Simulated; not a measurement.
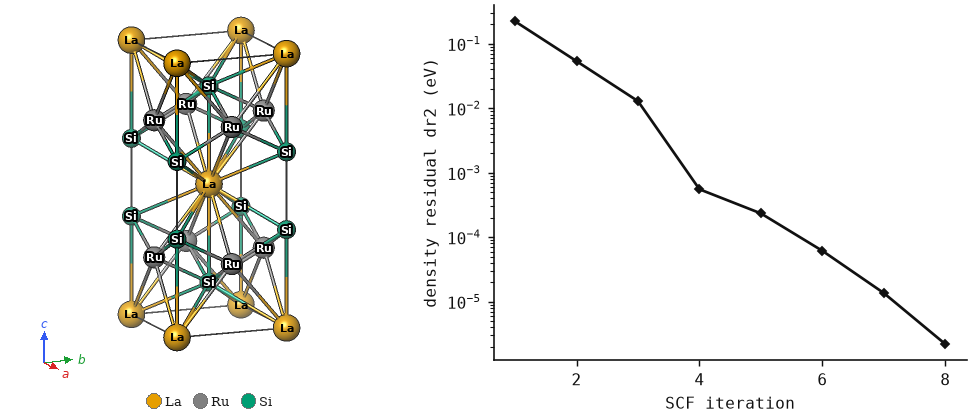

Beside the plot: the structure in its conventional cell.

The plot shows the SCF iterations of a calculation: density residual dr2. The starting density is a sum of atomic densities corrected by a trained network.

LaSi₂Ru₂ (5 atoms in the cell), run with an electronic-structure code.

```
crystal:
  lattice:
    - [-2.1143816429, 2.1143816429, 5.00052235]
    - [2.1143816429, -2.1143816429, 5.00052235]
    - [2.1143816429, 2.1143816429, -5.00052235]
  atoms:
    - { symbol: La, position: [0.0, 0.0, 0.0] }
    - { symbol: Ru, position: [0.75, 0.25, 0.5] }
    - { symbol: Ru, position: [0.25, 0.75, 0.5] }
    - { symbol: Si, position: [0.3582671876, 0.3582671876, 0.0] }
    - { symbol: Si, position: [0.6417328124, 0.6417328124, 0.0] }
  symmetry: { detect: false }
basis:
  ecutwfc: 500
  ecutrho_ratio: 4
kpoints:
  mp_grid: { grid: [10, 10, 10], shift: [0.5, 0.5, 0.5] }
hamiltonian:
  xc: r2scan
scf:
  occupations: { method: gaussian, width: 0.05 }
output:
  forces: true
  stress: true
```

Command:
```bash
dft run input.yaml --threads 4 --pin off --max-ram 8192MiB --backend cpu --events-out ev --progress --plain --runs-dir out
```

**Was self-consistency reached?**

It did not finish: the time limit cut it off after 8 iterations. The residual is still falling at the last step (down to 2.2 × 10⁻⁶). From the first spectrum the program read the system as a metal and chose the Kerker preconditioner.

**What is the residual at the start and at the end?**

It starts near 0.2 and ends near 2 × 10⁻⁶ eV.

The run behind this (5 atoms in its input) was stopped at its time limit after 1.8 min of wall time on 4 threads of Arm Neoverse N1, with a peak memory of 1.7 GiB. The host was shared, and the program was a development build.
